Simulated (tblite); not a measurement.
## Geometry relaxation, with input and output: C₂H₂F₄O

C₂H₂F₄O, computed with GFN2-xTB geometry optimisation, gas phase (tblite 0.8.0).

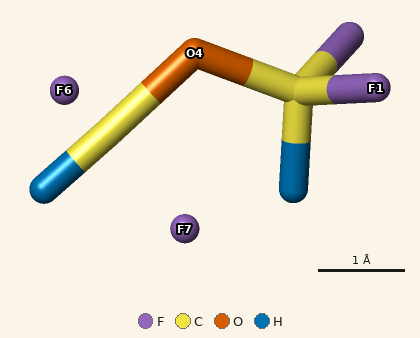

The starting structure (stick view, seen at a tilt; atoms are numbered from 1 in the order of the input). Sticks are drawn by distance; a stretched bond gets none, so the picture shows separate pieces. Bond lengths as drawn: C–F 1.35 to 1.39 Å, C–H 0.98 to 1.17 Å and C–O 1.35 to 1.39 Å.

The input:
```
{"job": {"xc": "GFN2-xTB", "basis": "xTB", "kind": "relax"}, "charge": 0, "multiplicity": 1}
F     -1.796600     1.728300    -0.795600
C     -1.589200     0.394200    -0.756100
F     -0.467700     0.143100    -1.535800
O     -2.698300    -0.310700    -1.070500
C     -3.201300    -1.102400    -0.050000
F     -4.696300    -0.554900    -0.382100
F     -3.069600     0.088200     1.036500
H     -1.278900     0.177300     0.348600
H     -3.560800    -1.686000     0.657100
```

The first line tells a small driver script what to run in tblite; the rest is the geometry in Å.

Machine: 1 CPU thread, shared host.

Command:
```bash
OMP_NUM_THREADS=1 python <driver script> task.json out
```

Log:
```
step      E/eV     max force
  0    -766.13262   11.778
  1    -767.91906    8.149
  2    -769.09870    3.102
  3    -769.35002    2.616
  4    -769.77146    1.343
  5    -769.87406    1.458
  6    -769.97666    0.999
  7    -770.01128    0.590
  8    -770.03369    0.365
  9    -770.04081    0.296
 10    -770.04476    0.153
 11    -770.04706    0.167
 12    -770.04983    0.178
 13    -770.05265    0.172
 14    -770.05500    0.131
 15    -770.05671    0.110
 16    -770.05828    0.118
 17    -770.05993    0.128
 18    -770.06140    0.115
 19    -770.06243    0.103
 20    -770.06321    0.097
 21    -770.06402    0.090
 22    -770.06516    0.129
 23    -770.06725    0.196
 24    -770.07181    0.276
 25    -770.07955    0.649
 26    -770.09231    0.678
 27    -770.13610    1.075
 28    -769.98470    1.668
 29    -770.17183    0.419
 30    -770.18513    0.512
 31    -770.20919    0.385
 32    -770.22292    0.348
 33    -770.22901    0.236
 34    -770.23332    0.176
 35    -770.23580    0.143
 36    -770.23760    0.115
 37    -770.23869    0.107
 38    -770.23954    0.081
 39    -770.24015    0.088
 40    -770.24077    0.078
 41    -770.24146    0.079
 42    -770.24222    0.106
 43    -770.24309    0.112
 44    -770.24437    0.107
 45    -770.24652    0.142
 46    -770.25005    0.223
 47    -770.25478    0.295
 48    -770.26127    0.242
 49    -770.26753    0.299
 50    -770.27308    0.420
 51    -770.28154    0.348
 52    -770.28774    0.163
 53    -770.29181    0.187
 54    -770.29672    0.121
 55    -770.29891    0.075
 56    -770.29116    0.487
 57    -770.29976    0.060
 58    -770.30015    0.030
 59    -770.30062    0.083
 60    -770.30087    0.059
 61    -770.30140    0.038
 62    -770.30169    0.046
 63    -770.30194    0.040
 64    -770.30212    0.043
 65    -770.30239    0.031
 66    -770.30234    0.102
 67    -770.30271    0.021
 68    -770.30280    0.020
 69    -770.30290    0.021
 70    -770.30294    0.020
 71    -770.30301    0.017
 72    -770.30304    0.010
 73    -770.30305    0.008
 74    -770.30306    0.006
 75    -770.30307    0.007
 76    -770.30307    0.009
 77    -770.30309    0.008
 78    -770.30310    0.009
 79    -770.30311    0.008
 80    -770.30311    0.014
 81    -770.30312    0.005
 82    -770.30312    0.003
```

Trajectory as extended XYZ (Å, eV, eV/Å), 12 frames, from step=0 to step=82:
```
9
Properties=species:S:1:pos:R:3:forces:R:3 step=0 energy=-766.13262
F    -1.7966    1.7283   -0.7956   -0.0420  -0.7310  -0.5490
C    -1.5892    0.3942   -0.7561    2.3590   0.5920   1.7850
F    -0.4677    0.1431   -1.5358   -1.5100   0.0850   0.3660
O    -2.6983   -0.3107   -1.0705    1.1130  -3.1620   0.0120
C    -3.2013   -1.1024   -0.0500   -3.0520  11.0650  -2.6390
F    -4.6963   -0.5549   -0.3821    1.6020  -1.9560   0.6130
F    -3.0696    0.0882    1.0365   -0.5070  -2.2810   0.0790
H    -1.2789    0.1773    0.3486    0.2810   0.3050  -1.6470
H    -3.5608   -1.6860    0.6571   -0.2440  -3.9170   1.9800
9
Properties=species:S:1:pos:R:3:forces:R:3 step=7 energy=-770.01128
F    -1.8375    1.6562   -0.8553   -0.2460  -0.0660  -0.0250
C    -1.5195    0.3625   -0.7007   -0.1540  -0.1260   0.0040
F    -0.5342    0.1283   -1.5621   -0.1300  -0.2630  -0.1000
O    -2.5778   -0.4944   -0.9655    0.3260   0.4500  -0.1970
C    -3.4570   -0.7410    0.0647    0.3930  -0.0540  -0.0030
F    -4.7019   -0.5492   -0.3670    0.0380   0.1420   0.1300
F    -3.2240    0.0883    1.1054   -0.3940  -0.2330  -0.1100
H    -1.1531    0.2124    0.3212    0.3090   0.1240   0.2170
H    -3.3536   -1.7860    0.4114   -0.1430   0.0260   0.0850
9
Properties=species:S:1:pos:R:3:forces:R:3 step=14 energy=-770.05500
F    -1.8641    1.6516   -0.8611    0.1110  -0.0090  -0.0690
C    -1.5076    0.3686   -0.6892   -0.0610  -0.0430   0.0190
F    -0.5589    0.0828   -1.5817   -0.0450   0.1070  -0.0060
O    -2.5635   -0.4709   -0.9474    0.0630  -0.0400   0.0590
C    -3.4542   -0.7456    0.0625    0.1100   0.0160  -0.0030
F    -4.6937   -0.5317   -0.3824    0.0070   0.0110   0.0240
F    -3.2692    0.0550    1.1256   -0.0560  -0.0250   0.0260
H    -1.0826    0.2606    0.3264   -0.0190   0.0340  -0.0370
H    -3.3648   -1.7933    0.3994   -0.1110  -0.0500  -0.0110
9
Properties=species:S:1:pos:R:3:forces:R:3 step=22 energy=-770.06516
F    -1.8596    1.6577   -0.8955   -0.0380  -0.0670  -0.0050
C    -1.4943    0.3819   -0.6904   -0.1030  -0.0700   0.0350
F    -0.5658    0.0924   -1.6043   -0.0190   0.0310   0.0930
O    -2.5318   -0.4950   -0.9047    0.0040  -0.0430  -0.0030
C    -3.4581   -0.7588    0.0759    0.0800   0.0450  -0.0330
F    -4.6832   -0.5029   -0.3953    0.0120   0.0510  -0.0240
F    -3.2917    0.0166    1.1588    0.0710  -0.0370   0.0180
H    -1.0535    0.3049    0.3217    0.0120   0.0530  -0.0610
H    -3.4208   -1.8199    0.3858   -0.0180   0.0380  -0.0200
9
Properties=species:S:1:pos:R:3:forces:R:3 step=29 energy=-770.17183
F    -2.1212    1.5132   -1.0664   -0.0510  -0.0140   0.0080
C    -1.5108    0.3824   -0.6943    0.1670   0.0270   0.0870
F    -0.5112    0.1694   -1.5496   -0.1600  -0.1620  -0.2590
O    -2.3574   -0.7122   -0.7503    0.0350   0.1010  -0.0360
C    -3.4297   -0.7785    0.0796   -0.1980  -0.2050   0.2900
F    -4.5352   -0.1666   -0.3978    0.4130  -0.0160  -0.0690
F    -3.1970   -0.2106    1.2806    0.1450   0.0920  -0.0520
H    -1.0302    0.5232    0.2887   -0.2890   0.1080   0.2370
H    -3.6660   -1.8434    0.2617   -0.0610   0.0700  -0.2060
9
Properties=species:S:1:pos:R:3:forces:R:3 step=37 energy=-770.23869
F    -2.2336    1.4223   -1.1358    0.0260  -0.0070  -0.0430
C    -1.5261    0.3752   -0.6891   -0.0190   0.0250  -0.0170
F    -0.5338    0.1697   -1.5516    0.0300   0.0040   0.0410
O    -2.2807   -0.7860   -0.6734   -0.0410   0.0260  -0.0150
C    -3.3945   -0.7885    0.0970   -0.0740  -0.0400   0.0260
F    -4.3726   -0.0099   -0.3998    0.0820  -0.0100   0.0680
F    -3.1389   -0.3154    1.3373   -0.0440  -0.0540  -0.0450
H    -1.1102    0.6322    0.3022    0.0120   0.0140  -0.0270
H    -3.7682   -1.8226    0.1653    0.0280   0.0410   0.0120
9
Properties=species:S:1:pos:R:3:forces:R:3 step=44 energy=-770.24437
F    -2.2447    1.3959   -1.1993    0.0120   0.0820  -0.0680
C    -1.5325    0.3793   -0.6992    0.0090   0.0230   0.0250
F    -0.5104    0.1692   -1.5264   -0.0370  -0.0790   0.0090
O    -2.2760   -0.7877   -0.6590    0.0510  -0.0670  -0.0140
C    -3.3934   -0.7925    0.1082    0.0200  -0.0130  -0.0220
F    -4.3324    0.0426   -0.3624   -0.0820  -0.0430   0.0530
F    -3.1445   -0.3827    1.3719    0.0580  -0.0290  -0.0480
H    -1.1377    0.6742    0.2873   -0.0160   0.0500   0.0800
H    -3.7873   -1.8213    0.1312   -0.0150   0.0760  -0.0160
9
Properties=species:S:1:pos:R:3:forces:R:3 step=52 energy=-770.28774
F    -2.1660    1.3276   -1.5432    0.0890  -0.0610   0.0770
C    -1.5837    0.4147   -0.7459    0.0690   0.0200  -0.0050
F    -0.3990    0.1229   -1.2894   -0.1310   0.0460   0.0860
O    -2.3201   -0.7544   -0.7231   -0.0620  -0.0100  -0.0160
C    -3.3668   -0.8114    0.1339   -0.0300  -0.0640   0.0520
F    -4.2550    0.1752   -0.0695    0.0070   0.0430   0.0130
F    -2.9661   -0.6728    1.4201    0.0050  -0.0020  -0.0970
H    -1.4287    0.8572    0.2577   -0.0250   0.0020  -0.1250
H    -3.8732   -1.7818    0.0115    0.0760   0.0250   0.0160
9
Properties=species:S:1:pos:R:3:forces:R:3 step=59 energy=-770.30062
F    -2.0339    1.3157   -1.7053    0.0220  -0.0560   0.0570
C    -1.6259    0.4376   -0.7750    0.0380   0.0180  -0.0400
F    -0.3743    0.0947   -1.0940   -0.0710   0.0190   0.0200
O    -2.4080   -0.7013   -0.8172    0.0080   0.0320   0.0600
C    -3.3557   -0.8250    0.1417    0.0000   0.0130  -0.0090
F    -4.2317    0.1985    0.1171    0.0340  -0.0570   0.0310
F    -2.8171   -0.8046    1.3809   -0.0180   0.0120  -0.0460
H    -1.6244    0.9368    0.2105    0.0030  -0.0010  -0.0550
H    -3.8876   -1.7753   -0.0064   -0.0160   0.0210  -0.0170
9
Properties=species:S:1:pos:R:3:forces:R:3 step=67 energy=-770.30271
F    -1.9512    1.2846   -1.7969    0.0000  -0.0020  -0.0050
C    -1.6435    0.4563   -0.7902    0.0050   0.0010  -0.0090
F    -0.3762    0.0762   -0.9804   -0.0100   0.0140   0.0080
O    -2.4510   -0.6628   -0.8458   -0.0020  -0.0070  -0.0150
C    -3.3509   -0.8329    0.1490   -0.0080   0.0070   0.0100
F    -4.2104    0.2014    0.2363    0.0180  -0.0070  -0.0080
F    -2.7520   -0.8961    1.3566   -0.0070  -0.0110  -0.0030
H    -1.7147    1.0121    0.1599    0.0010  -0.0070   0.0090
H    -3.9089   -1.7618   -0.0362    0.0030   0.0110   0.0130
9
Properties=species:S:1:pos:R:3:forces:R:3 step=74 energy=-770.30306
F    -1.9291    1.2680   -1.8292    0.0030  -0.0030   0.0020
C    -1.6528    0.4613   -0.7968    0.0020   0.0000   0.0010
F    -0.3789    0.0809   -0.9377   -0.0060   0.0010  -0.0010
O    -2.4623   -0.6565   -0.8567   -0.0020   0.0000   0.0010
C    -3.3457   -0.8359    0.1517   -0.0020   0.0030   0.0000
F    -4.1864    0.2101    0.2757    0.0010   0.0020  -0.0010
F    -2.7269   -0.9345    1.3464    0.0000  -0.0010  -0.0060
H    -1.7543    1.0346    0.1401    0.0000   0.0020   0.0010
H    -3.9224   -1.7511   -0.0413    0.0040  -0.0040   0.0020
9
Properties=species:S:1:pos:R:3:forces:R:3 step=82 energy=-770.30312
F    -1.8908    1.2576   -1.8586    0.0000  -0.0010  -0.0010
C    -1.6617    0.4689   -0.8020   -0.0010   0.0010   0.0000
F    -0.3870    0.0729   -0.8890   -0.0010   0.0010   0.0010
O    -2.4849   -0.6382   -0.8733   -0.0010   0.0020   0.0020
C    -3.3432   -0.8387    0.1526    0.0010  -0.0010   0.0020
F    -4.1773    0.2070    0.3202   -0.0010   0.0000  -0.0020
F    -2.6962   -0.9653    1.3290    0.0020  -0.0010  -0.0010
H    -1.7905    1.0612    0.1196    0.0010  -0.0020   0.0010
H    -3.9270   -1.7482   -0.0463    0.0000   0.0010  -0.0010
```

Key numbers:

```json
{"quantity": "outcome", "value": "converged"}
{"quantity": "total energy", "value": "−770.3031 eV"}
{"quantity": "peak memory", "value": "0.18 GiB"}
```

The GFN2-xTB geometry optimisation behind this (9 atoms in its input) took 0.19 s of wall time on one thread of Intel Xeon Platinum 8581C. The machine was shared with other jobs, which can slow a run.
